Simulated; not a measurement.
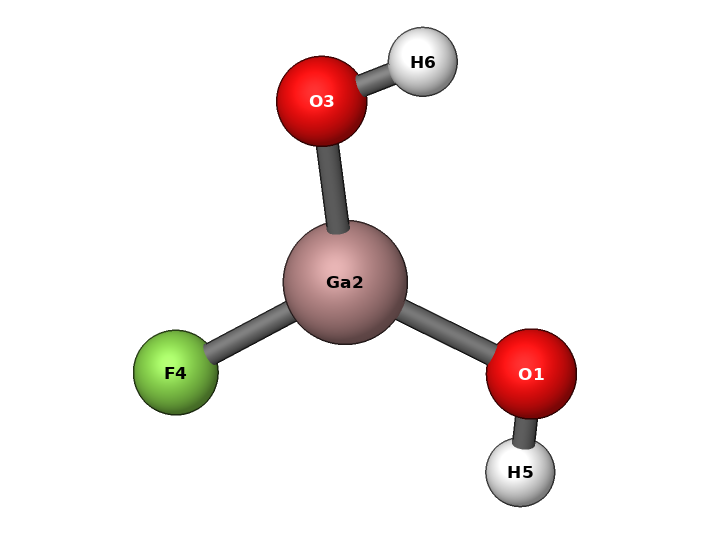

The questions are on Mulliken charges. The geometry was computed by an optimisation with PBE-D4/def2-SVP. No frequency run is at hand to confirm it as a minimum. Properties computed with RKS PBE-D4/def2-SVP.

**Which atom carries the highest charge (most positive or least negative)?**

Ga2 (0.68 e).

**And the lowest?**

O1, O3 (−0.36 e).

Give the Mulliken charges atom by atom.

```csv
atom,value (e)
O1,−0.36
Ga2,0.68
O3,−0.36
F4,−0.34
H5,0.19
H6,0.19
```

Mulliken values depend strongly on the basis set and can even reverse the polarity of a bond.

Cost: the run behind this (6 atoms in its input) took 8 s (wall time) on 4 threads (processor not recorded). The program was a development build.
